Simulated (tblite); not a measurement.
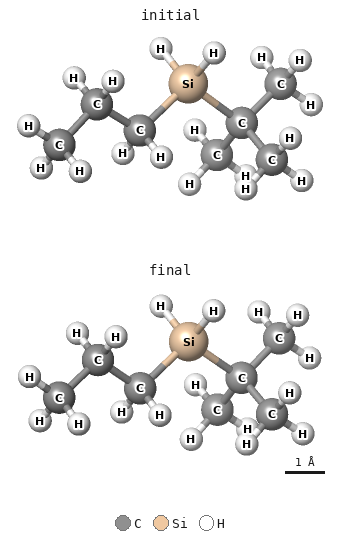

The structure of C7H18Si before (top) and after (bottom) a relaxation, at one scale.

Style: ball-and-stick. Shown at a tilt.

Method: GFN2-xTB geometry optimisation, gas phase (tblite). 

What changed between the two?

Over 57 geometry steps the energy falls by 10.5 kJ/mol. The largest move after the best rigid fit is that of an H atom, 0.11 Å. By element the largest moves are H 0.11 Å, Si 0.08 Å, C 0.07 Å. Among the contacts that change: C–Si 1.987 → 1.918 Å, H–Si 1.496 → 1.471 Å, C–C 1.549 → 1.529 Å, C–H 1.109 → 1.092 Å. Among the angles between lasting bonds that change: Si–C–H 107.7° → 110.3°, C–C–Si 114.3° → 112.2°. The run took 0.45 s on 1 thread of Arm Neoverse V2, on a shared host.
